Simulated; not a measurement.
# GaAs: what the fields show

```cif
data_structure
_symmetry_space_group_name_H-M 'P 1'
_symmetry_Int_Tables_number 1
_cell_length_a 3.9873
_cell_length_b 3.9873
_cell_length_c 5.6813
_cell_angle_alpha 90.000
_cell_angle_beta 90.000
_cell_angle_gamma 90.000
_cell_volume 90.32
loop_
_atom_site_label
_atom_site_type_symbol
_atom_site_fract_x
_atom_site_fract_y
_atom_site_fract_z
_atom_site_occupancy
Ga1 Ga 0.00000 0.00000 0.00000 1
Ga2 Ga 0.50000 0.50000 0.50000 1
As1 As 0.50000 0.00000 0.25000 1
As2 As 0.00000 0.50000 0.75000 1
```

Space group I-4m2; a generated structure, not necessarily the stable one.

Method: DFT HSE06, spin-orbit coupling, plane waves, PAW.

The density is the valence pseudo-density of a PAW calculation; it isn't the true density close to the nuclei.

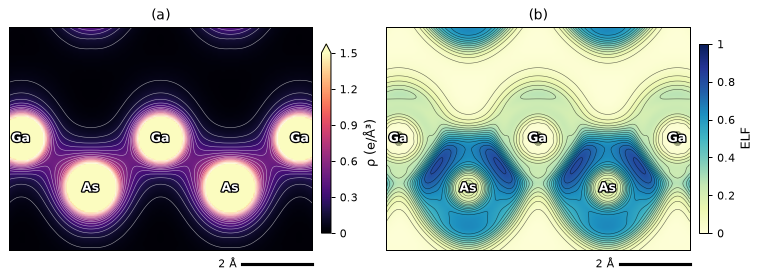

Figure 1. (a) valence pseudo-density; (b) electron localisation function on the (100) plane of the conventional cell.

Q: Read the bonding off the picture.

A: The plane passes through Ga and As nuclei. Ga–As (2.45 Å): ρ at the midpoint is about 0.51 e/Å³; the ELF peaks at about 0.80 between the atoms, as expected for localised, covalent bonding. Between the atoms the lowest density in this plane is 0.01 e/Å³. The features right at Ga lie inside the PAW spheres, where the map follows smoothed inner orbitals and isn't to be read closely.

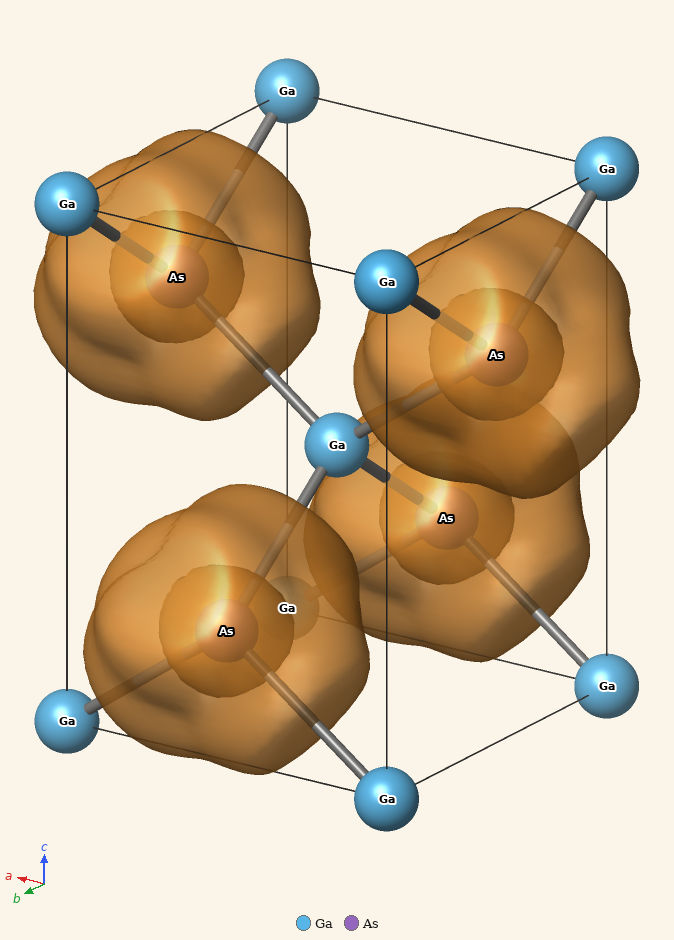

Figure 2. Isosurface of the ELF at 0.55 (orange), seen at an oblique angle. Only the valence region is drawn (cores and ρ < 0.01 e/Å³ removed). Sticks mark near contacts.

Q: What do the ELF domains correspond to?

A: The surface consists of two regions on As in which the atom's valence shell and bonds are merged, counted in one cell of 4 atoms. Any copies at cell faces, edges or corners count once.

Q: Does the calculation give a band gap?

A: It is gapped, with a Kohn–Sham gap of 1.3 eV on the k-point mesh (the band edges may lie off the mesh, which would make the gap smaller).

The HSE06 single point with spin-orbit coupling behind this (2 atoms in its input) took 2.2 min of wall time on 8 threads of Arm Neoverse N1, with a peak memory of 3.2 GiB. Command: `dft run input.yaml --threads 8 --pin off --max-ram 12288MiB --backend cpu --events-out ev --progress --plain --runs-dir out`. The host was shared, and the program was a development build.
